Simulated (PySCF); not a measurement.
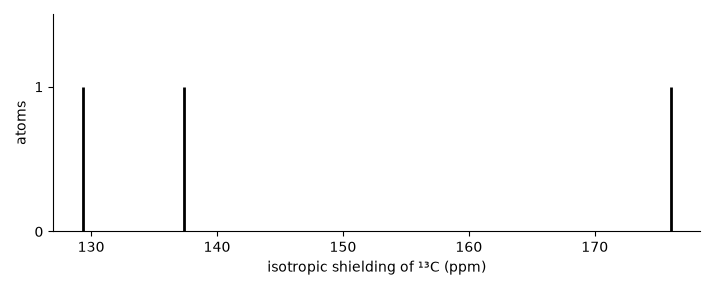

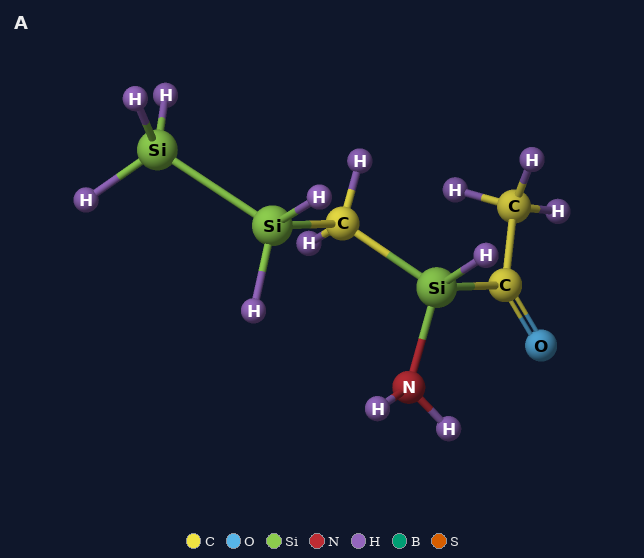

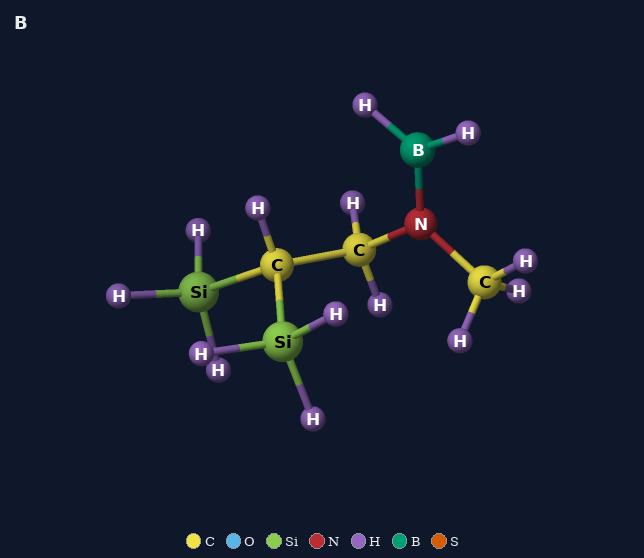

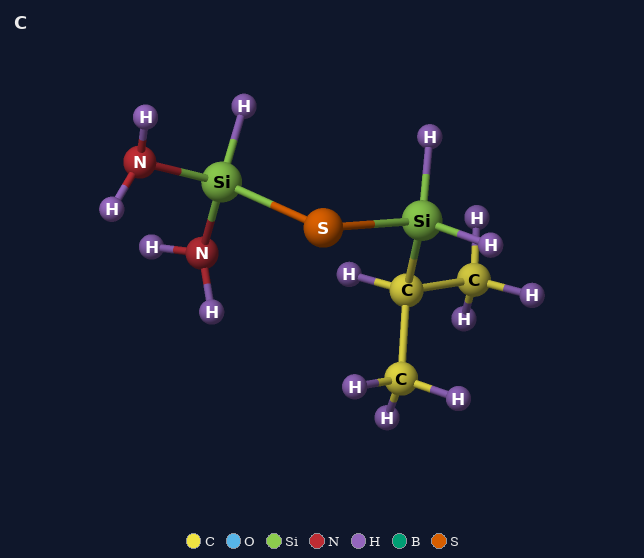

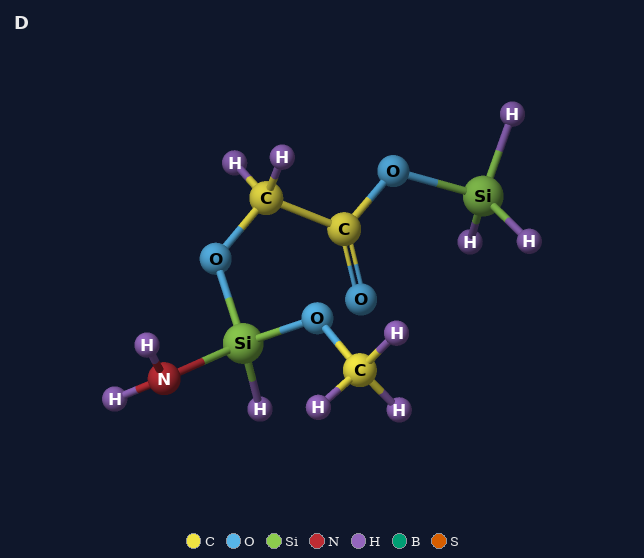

The sticks are computed shieldings of one of the molecules, for one fixed geometry (GFN2-xTB) with near-equal lines merged to their mean. Low shielding means a high chemical shift. Method: GIAO PBE0/pcSseg-1 NMR shielding, non-relativistic, gas phase (PySCF 2.14.0).

Match the spectrum to a structure.

Answer. B, `BN(C)CC([SiH3])[SiH3]`. Its 3 C atoms give lines at 129.3, 137.4, 176.0 ppm.

The geometry is semi-empirical. Around B, Si such bond lengths and angles can be off by a tenth of an ångström or more and by several degrees, and values that hang on the shape move with them.

Run times: 4 timed runs behind this (PBE0/pcSseg-1 NMR shielding; inputs of 21 to 22 atoms) took 2 to 2.5 min of wall time each, on one thread of Intel Xeon at 2.5 GHz. The hosts were shared with other jobs, which can slow a run.
